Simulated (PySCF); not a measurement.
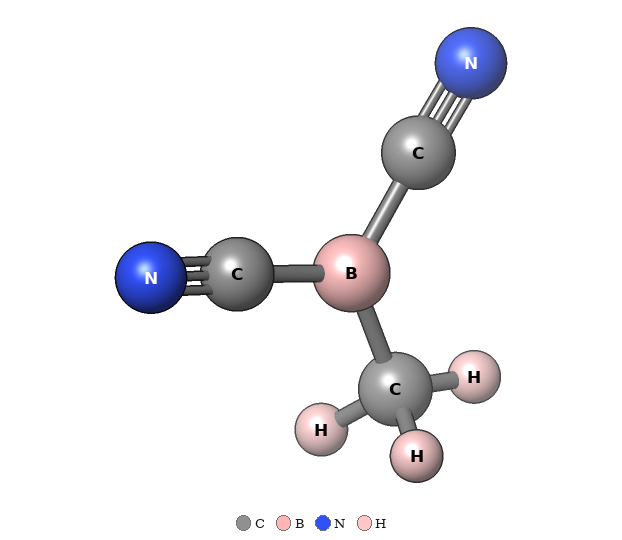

Orthographic view. Atoms fade into the background with distance from the viewer. The geometry was computed by an optimisation with PBE0-D3(BJ)/def2-SVP. No frequency run is at hand to confirm it as a minimum.

**Write the InChI string.**

InChI=1S/C3H3BN2/c1-4(2-5)3-6/h1H3

Time and hardware: the PBE0-D3(BJ)/def2-SVP geometry optimisation behind this (9 atoms in its input) took 20 s of wall time on one thread of Arm Neoverse V1, with a peak memory of 0.4 GiB. The host was shared with other jobs.
